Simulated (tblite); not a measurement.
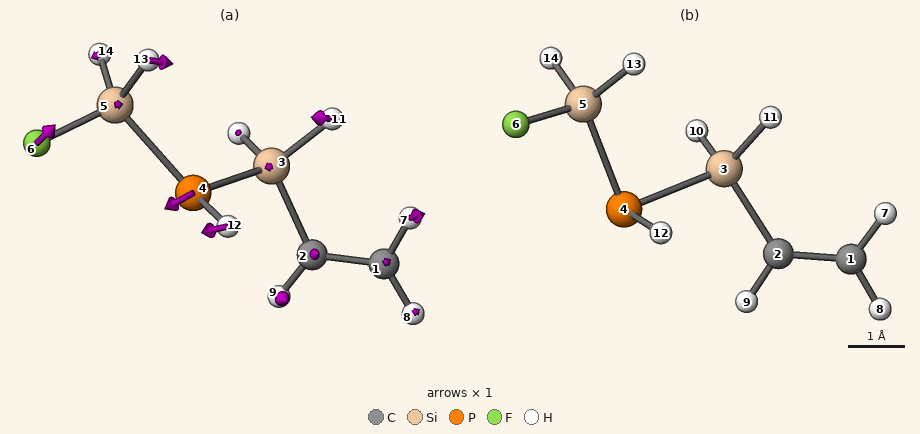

The structure of C2H8FPSi2 before (left) and after (right) a relaxation, at one scale. The purple arrows give the displacements, at their true length.

A ball-and-stick model, seen from a free direction.

All numbers below come from GFN2-xTB geometry optimisation, gas phase in tblite. 

**Describe what moved and what it gained.**

The largest move after the best rigid fit is that of P4, 0.74 Å. By element the largest moves are P 0.74 Å, H 0.69 Å, F 0.61 Å, C 0.22 Å, Si 0.16 Å. Some distances before and after: P4–H12 1.462 → 1.383 Å, Si3–P4 2.169 → 2.240 Å, Si5–F6 1.677 → 1.608 Å, P4–Si5 2.185 → 2.222 Å. Among the angles between lasting bonds that change: Si5–P4–H12 113.7° → 95.9°, Si3–P4–H12 112.9° → 96.2°, Si3–P4–Si5 114.9° → 100.2°. Among other motions, groups turn about C2–Si3 by about 25°. Over 112 geometry steps the energy falls by 19.3 kcal/mol.

Cost: the GFN2-xTB geometry optimisation behind this (14 atoms in its input) took 1.3 s of wall time on one thread of Arm Neoverse N1, with a peak memory of 0.18 GiB. The host was shared, so the time is rough.
